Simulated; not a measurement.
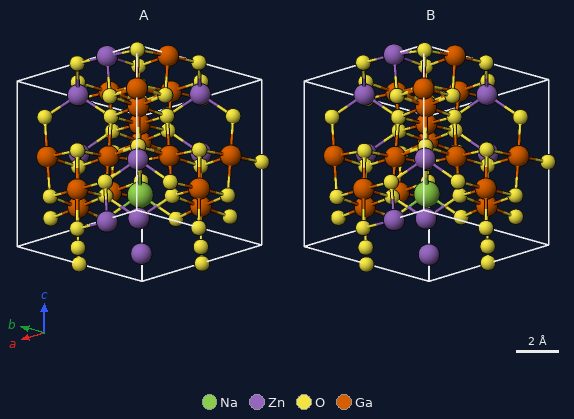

Two geometries of a defect cell of composition NaZn$_{8}$O$_{32}$Ga$_{15}$, drawn at one scale. One is the start of a relaxation, the other its converged end. Style: ball-and-stick. Shown: the cell of the calculation (origin shifted), from a free direction.

The calculation used DFT, PBEsol, PAW, plane waves. Settings: plane-wave cutoff 420 eV; k-point mesh 1 × 1 × 1; mesh shifted by (0.25, 0.25, 0.25); collinear spin; atoms relaxed in a fixed cell; force threshold 0.03 eV/Å; at most 80 steps.

### Which geometry has the lower energy?

Structure A is the relaxed one. The atoms of the start lie slightly off their symmetric places, so part of the fall in energy undoes that. The atom that moves furthest is an O atom (0.15 Å along [−1 1 1]). Largest moves by element: O 0.15 Å, Zn 0.08 Å, Ga 0.07 Å, Na 0.05 Å. The lattice vectors keep their values. Among the contacts that change: Na–O 1.923 → 2.106 Å, Na–O 1.944 → 2.107 Å, Ga–O 2.039 → 1.925 Å, Na–O 1.995 → 2.106 Å. Among the angles between lasting bonds that change: Ga–O–Ga 94.4° → 99.4°, Ga–O–Ga 95.1° → 99.7°, Ga–O–Ga 95.1° → 99.4°. Over 4 geometry steps the energy falls by 1.160 eV per cell of the calculation. Largest force component: 1.9 eV/Å at the start, 0.028 eV/Å at the end. Cost: 5.3 s on 1 × NVIDIA GB200 with 8 threads of Arm Neoverse-V2, peak memory 1.9 GiB.

Limits of the set-up: the periodic images lie only 8.3 Å apart, so the values are limited by the cell's size.
